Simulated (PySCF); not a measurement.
**Run report: C9H29ClO2Si5, NMR shielding calculation**

System: C9H29ClO2Si5, SMILES CO[Si@H]([SiH3])C[Si@H](Cl)C[Si](C)(C)C[Si](C)(C)OC.
Method: GIAO mPW1PW91/6-31G* NMR shielding, non-relativistic, gas phase (PySCF 2.14.0).

The geometry comes from this level: GFN2-xTB. Figures and captions count atoms from 1; the log counts them from 0 in places.

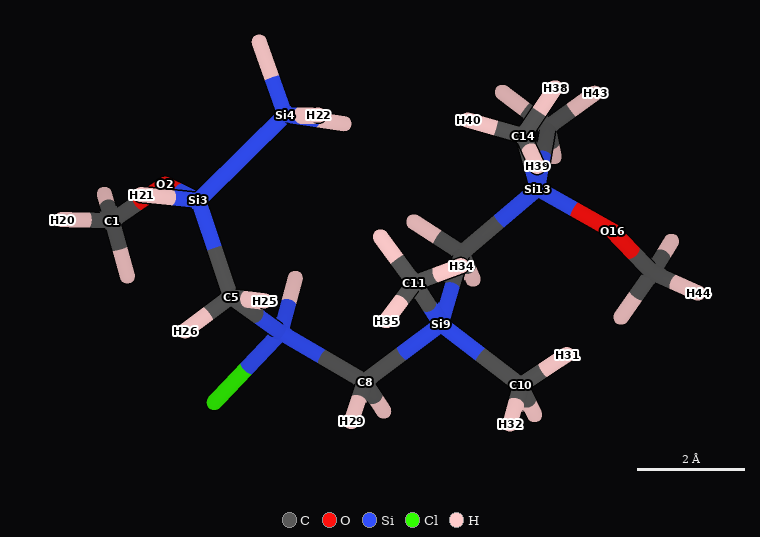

**Figure 1.** The input geometry (stick view, seen on its broad side; atoms are numbered from 1 in the order of the input). Bond lengths as drawn: Cl–Si 2.05 Å, C–H 1.08 to 1.09 Å, C–O 1.40 Å, C–Si 1.89 to 1.92 Å, H–Si 1.47 to 1.48 Å, O–Si 1.63 to 1.64 Å and Si–Si 2.29 Å.

Input:
```
{"job": {"xc": "mPW1PW91", "basis": "6-31G*", "kind": "nmr", "pop": false}, "charge": 0, "multiplicity": 1}
C      5.484633     0.310733    -1.210544
O      4.483950    -0.625937    -0.939190
Si     3.758584    -0.969693     0.476062
Si     2.216801    -2.514248    -0.230325
C      3.044032     0.599254     1.312488
Si     2.156735     1.810747     0.146686
Cl     3.387206     3.434109    -0.082230
C      0.504696     2.403677     0.857784
Si    -0.910071     1.106918     0.919027
C     -2.483265     1.995866     1.535778
C     -0.464975    -0.273570     2.153465
C     -1.152327     0.407602    -0.836479
Si    -2.529043    -0.894239    -1.083565
C     -2.296382    -2.447415    -0.026231
C     -2.574844    -1.335196    -2.943894
O     -3.987024    -0.345329    -0.573145
C     -4.737111     0.712998    -1.094183
H      5.149799     1.318745    -0.958206
H      5.711770     0.262049    -2.275842
H      6.388172     0.085747    -0.639816
H      4.777279    -1.460409     1.434119
H      1.514474    -3.074653     0.933031
H      1.160027    -1.999455    -1.111883
H      2.789016    -3.669999    -0.928569
H      2.358594     0.290277     2.098656
H      3.855277     1.129099     1.815265
H      1.999693     1.296430    -1.216913
H      0.164417     3.256735     0.271500
H      0.667559     2.786803     1.865071
H     -2.724243     2.861773     0.925930
H     -3.334123     1.323601     1.506367
H     -2.371283     2.341431     2.559360
H      0.226453    -0.988345     1.717994
H     -1.352736    -0.820076     2.452317
H     -0.012223     0.125759     3.056281
H     -1.333615     1.241242    -1.515361
H     -0.210550    -0.032906    -1.156483
H     -2.846291    -3.288555    -0.434465
H     -2.643472    -2.291948     0.988290
H     -1.249515    -2.726276     0.014018
H     -1.675275    -1.857665    -3.251993
H     -2.663375    -0.448644    -3.566448
H     -3.419395    -1.979550    -3.172614
H     -5.643370     0.809755    -0.494993
H     -5.014000     0.517588    -2.132636
H     -4.174426     1.647840    -1.050448
```

The first line tells a small driver script what to run in PySCF; the rest is the geometry in Å.

Launch command:
```bash
OMP_NUM_THREADS=1 python <driver script> task.json out
```

Output:
```
coarse grid: 39672 points
cycle   1  E = -2418.4551167308  dE =  1.292e+00  |g| = 1.164e+00  |ddm| = 5.789e+00
cycle   2  E = -2418.2339960967  dE =  2.211e-01  |g| = 1.571e+00  |ddm| = 2.571e+00
cycle   3  E = -2418.7476216968  dE = -5.136e-01  |g| = 2.270e-01  |ddm| = 1.676e+00
cycle   4  E = -2418.7581298611  dE = -1.051e-02  |g| = 4.468e-02  |ddm| = 2.256e-01
cycle   5  E = -2418.7586085417  dE = -4.787e-04  |g| = 1.099e-02  |ddm| = 5.226e-02
cycle   6  E = -2418.7586402343  dE = -3.169e-05  |g| = 3.612e-03  |ddm| = 1.734e-02
cycle   7  E = -2418.7586436394  dE = -3.405e-06  |g| = 6.983e-04  |ddm| = 4.209e-03
final grid: 350456 points
cycle   8  E = -2418.5618174789  dE = -7.494e-05  |g| = 1.214e-02  |ddm| = 4.742e-02
cycle   9  E = -2418.5618046398  dE =  1.284e-05  |g| = 1.462e-02  |ddm| = 2.191e-02
cycle  10  E = -2418.5618541624  dE = -4.952e-05  |g| = 1.761e-03  |ddm| = 1.204e-02
cycle  11  E = -2418.5618548014  dE = -6.391e-07  |g| = 1.671e-04  |ddm| = 1.730e-03
cycle  12  E = -2418.5618548067  dE = -5.228e-09  |g| = 7.215e-05  |ddm| = 2.711e-04
cycle  13  E = -2418.5618548080  dE = -1.386e-09  |g| = 2.008e-05  |ddm| = 1.058e-04
cycle  14  E = -2418.5618548081  dE = -9.823e-11  |g| = 4.231e-06  |ddm| = 2.552e-05
```

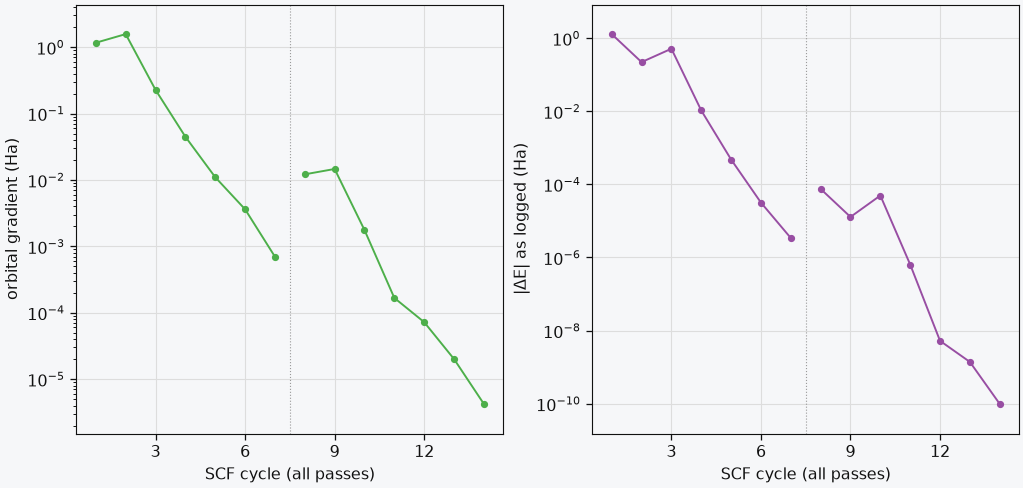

**Figure 2.** Convergence of the self-consistent field: orbital gradient and size of the energy change against the SCF cycle. The dotted line marks the change from a coarse to the final integration grid. The first 7 cycles use a coarse grid, the final grid takes over at cycle 8, and the field converges after 14 cycles in all.

```
converged SCF energy = -2418.5618548081

GIAO shielding tensors (ppm)
atom      isotropic    diamagn.    paramagn.     s11        s22        s33       span
  0 C      143.365     238.523     -95.158    116.168    122.770    191.158     74.990
  1 O      333.724     397.161     -63.437    291.435    333.947    375.790     84.355
  2 Si     401.789     882.415    -480.626    350.389    386.454    468.523    118.134
  3 Si     497.690     886.200    -388.510    479.807    503.028    510.237     30.430
  4 C      187.108     255.749     -68.641    175.799    181.149    204.375     28.576
  5 Si     395.153     882.947    -487.794    345.879    417.103    422.475     76.596
  6 Cl     955.159    1148.502    -193.343    891.060    978.778    995.639    104.578
  7 C      183.718     253.836     -70.118    170.800    185.739    194.617     23.817
  8 Si     411.432     886.724    -475.292    405.720    410.087    418.489     12.769
  9 C      193.425     254.380     -60.955    188.626    190.927    200.723     12.098
 10 C      193.404     259.532     -66.127    192.245    193.555    194.413      2.168
 11 C      190.116     262.182     -72.066    180.532    189.566    200.250     19.717
 12 Si     397.919     883.438    -485.519    380.310    387.158    426.291     45.981
 13 C      193.230     257.542     -64.312    187.417    193.621    198.653     11.236
 14 C      194.053     253.163     -59.111    185.082    192.074    205.002     19.920
 15 O      316.064     392.640     -76.576    268.087    337.960    342.144     74.057
 16 C      145.674     242.248     -96.574    121.078    125.718    190.225     69.146
 17 H       28.473      27.482       0.991     21.663     30.879     32.878     11.215
 18 H       28.638      27.150       1.488     24.484     26.175     35.255     10.770
 19 H       28.917      24.722       4.195     24.794     26.234     35.723     10.928
 20 H       26.450      28.931      -2.480     23.113     24.363     31.875      8.762
 21 H       29.177      34.352      -5.175     25.743     28.781     33.007      7.264
 22 H       28.997      38.384      -9.387     24.988     27.424     34.578      9.590
 23 H       28.886      31.009      -2.123     24.891     26.567     35.200     10.309
 24 H       32.412      36.862      -4.450     27.741     31.040     38.456     10.714
 25 H       31.636      30.749       0.887     27.375     29.760     37.773     10.397
 26 H       26.780      37.279     -10.499     23.819     26.792     29.730      5.911
 27 H       32.297      33.627      -1.330     26.819     32.296     37.776     10.956
 28 H       32.259      32.981      -0.722     27.842     31.615     37.319      9.476
 29 H       32.390      32.916      -0.526     29.345     29.516     38.309      8.964
 30 H       31.843      34.056      -2.213     26.513     31.064     37.952     11.439
 31 H       32.400      32.094       0.307     27.648     30.048     39.504     11.856
 32 H       32.534      41.460      -8.926     28.663     29.946     38.993     10.330
 33 H       32.216      37.140      -4.924     28.289     30.237     38.122      9.833
 34 H       32.479      35.833      -3.354     28.632     30.248     38.558      9.926
 35 H       32.347      38.116      -5.769     27.947     32.128     36.967      9.019
 36 H       32.684      42.680      -9.995     26.807     32.101     39.145     12.338
 37 H       32.265      31.726       0.539     27.612     29.519     39.665     12.053
 38 H       32.377      35.385      -3.008     28.714     31.292     37.124      8.409
 39 H       32.614      37.859      -5.246     27.391     31.135     39.316     11.925
 40 H       32.501      33.720      -1.218     28.034     31.471     37.998      9.964
 41 H       32.250      32.589      -0.338     28.248     30.661     37.842      9.594
 42 H       32.425      29.511       2.914     28.015     29.192     40.068     12.053
 43 H       28.641      27.955       0.686     24.672     25.619     35.633     10.961
 44 H       28.766      27.618       1.148     23.890     26.935     35.472     11.582
 45 H       28.794      30.853      -2.059     23.772     28.710     33.901     10.129
```

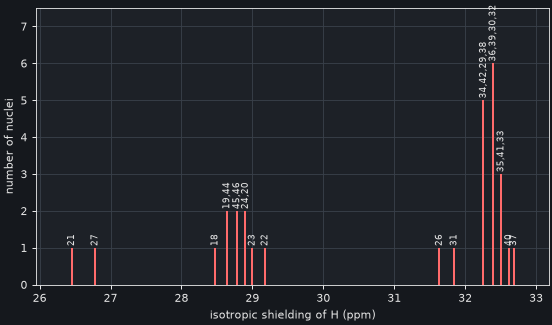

**Figure 3.** Isotropic shieldings of the hydrogen nuclei in this fixed geometry, labelled by atom number; shielding grows to the right, so chemical shift grows to the left. The least shielded is H21 (26.5 ppm), the most shielded H37 (32.7 ppm).

Key numbers:

```json
{"quantity": "outcome", "value": "converged"}
{"quantity": "total energy", "value": "−2418.561855 hartree"}
{"quantity": "HOMO", "value": "−7.34 eV"}
{"quantity": "LUMO", "value": "0.13 eV"}
{"quantity": "dipole moment", "value": "0.98 D"}
{"quantity": "isotropic shielding, C", "value": "143.4 to 194.1 ppm"}
{"quantity": "isotropic shielding, O", "value": "316.1 to 333.7 ppm"}
{"quantity": "isotropic shielding, Si", "value": "395.2 to 497.7 ppm"}
{"quantity": "isotropic shielding, Cl", "value": "955.2 ppm"}
{"quantity": "isotropic shielding, H", "value": "26.5 to 32.7 ppm"}
{"quantity": "hardware", "value": "1 CPU thread, shared host"}
{"quantity": "wall time", "value": "3.7 min"}
{"quantity": "peak memory", "value": "2.3 GiB"}
```

Hardware: one thread of Arm Neoverse V1. The machine was shared with other jobs.
